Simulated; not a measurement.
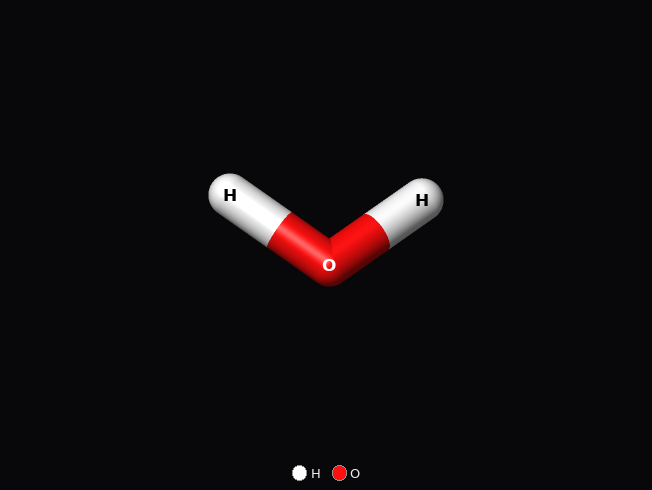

Computed geometry: PBE0-D4/def2-TZVP optimisation. Level of theory: RKS PBE0-D4/def2-TZVP.

Question: What is the dipole moment?

Answer: 2.07 D.

Question: What is the harmonic zero-point energy?

Answer: 56.4 kJ/mol.

Run time: the PBE0-D4/def2-TZVP vibrational analysis behind this (3 atoms in its input) took 1.3 s on 8 threads of Intel Xeon at 2.5 GHz. The host was shared, and the program was a development build.
